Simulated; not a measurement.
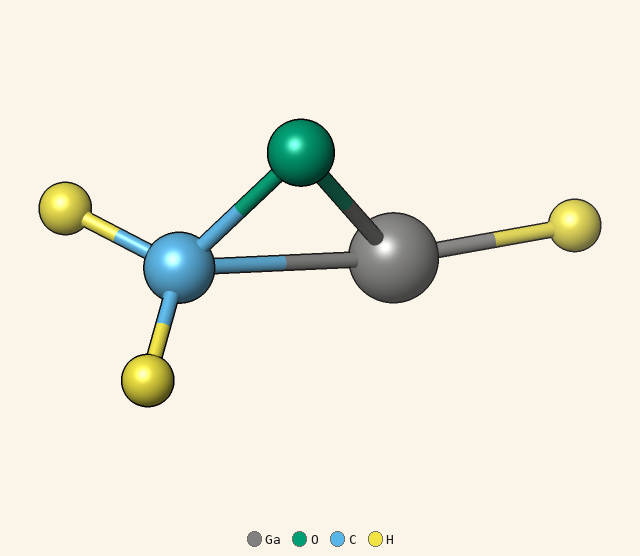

A ball-and-stick model of a molecule.

The geometry was computed by an optimisation with PBE0-D4/def2-TZVP.

What does the picture show?

It has 6 atoms: 1 carbon, 3 hydrogen, 1 gallium and 1 oxygen (CH3GaO). This geometry has Cs symmetry.

Run time: the PBE0-D4/def2-TZVP relaxation behind this (6 atoms in its input) took 14 s of wall time on 4 threads of Arm Neoverse V1. The host was shared, so the time is rough. The program was a development build.
